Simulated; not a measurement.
# Neighbours in ZrTiN₂, shell by shell

ZrTiN₂, tetragonal, space group P4/mmm (No. 123), a = 3.097 Å and c = 4.368 Å. The picture shows the structure after relaxing cell and atoms with LDA.

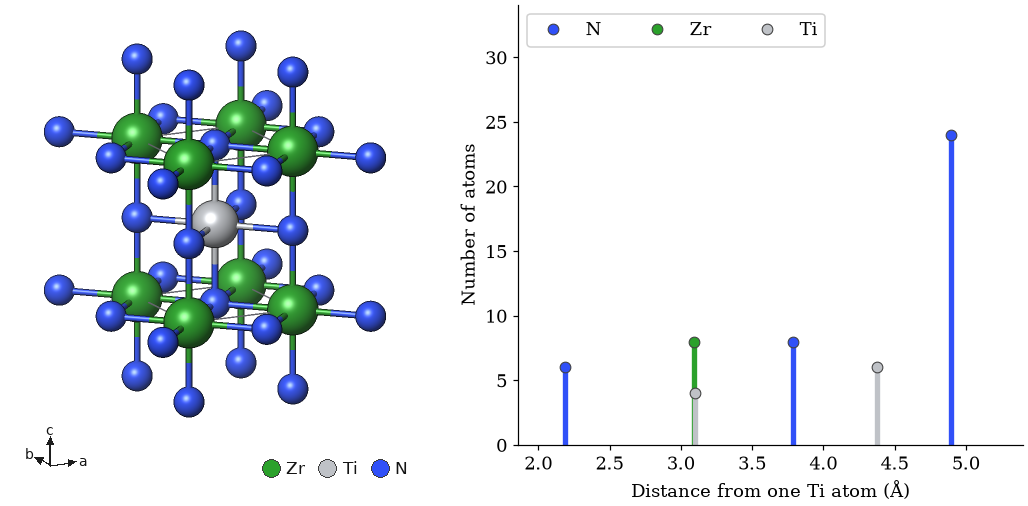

Counting outward from one Ti, the atoms come in shells: 6 N at 2.19 Å, 8 Zr at 3.09 Å, 4 Ti at 3.10 Å and 8 N at 3.79 Å. A pair distribution function has its peaks at these distances, each broadened by the atoms' motion. The nearest other Ti atoms lie 3.10 Å away, 1.42 times as far as the first shell.

| distance (Å) | element | atoms |
| --- | --- | --- |
| 2.188 | N | 6 |
| 3.093 | Zr | 8 |
| 3.097 | Ti | 4 |
| 3.790 | N | 8 |
| 4.376 | Ti | 6 |
| 4.892 | N | 24 |

The structure was constructed for the calculation and doesn't come from an experiment.

The run (cell relaxation, LDA, ZrTiN2, 8 atoms, k-mesh 10×10×10, cutoff 420 eV) took 17 s on 4 threads of Arm Neoverse V1, shared host.
